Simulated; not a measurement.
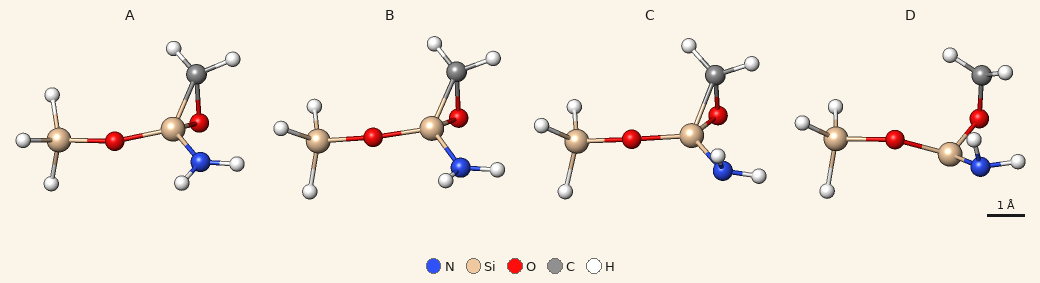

4 geometries from one relaxation of CH7NO2Si2, in shuffled order. Style: ball-and-stick. Shown at a tilt.

The run was meant to prepare an end point of a later path (inversion) calculation, from a guessed geometry; whether the relaxed structure still is that end point isn't judged here.

Level of theory: RHF/def2-SVP. Settings: no spin polarisation; force threshold 0.015 eV/Å; at most 40 steps.

> Order the frames from highest to lowest energy.

D, C, B, A. They are steps 0, 4, 8, 24, at +5.237 eV, +0.655 eV, +0.027 eV relative to the last. After 22 accepted moves (24 points after the start) the energy has fallen by 5.237 eV. The largest force component goes from 4.9 to 0.0087 eV/Å. The line search rejected the trial steps at points 17, 20 of the run, counted from 0. The forces were under the threshold at step 13 (counted from 0), but the run went on from there. The atom that moves furthest after the best rigid fit is an H atom (1.24 Å). By element the largest moves are H 1.24 Å, Si 0.81 Å, N 0.29 Å, C 0.16 Å, O 0.13 Å. Near-neighbour distances that change, for instance: C–Si 2.328 → 1.800 Å, C–O 1.367 → 1.487 Å, O–Si 1.726 → 1.650 Å, H–Si 1.403 → 1.477 Å. New bonds form: C–Si (2.33 → 1.80 Å). Among the angles between lasting bonds that change: Si–O–C 103.9° → 70.3°, Si–N–H 108.7° → 123.6°, H–N–H 100.7° → 113.7°. Among other motions, torsion angles change about O–Si by about 30°. The run took 45 s on 2 threads of Intel(R) Xeon(R) Platinum 8488C (Sapphire Rapids), on a shared host, peak memory 0.31 GiB.
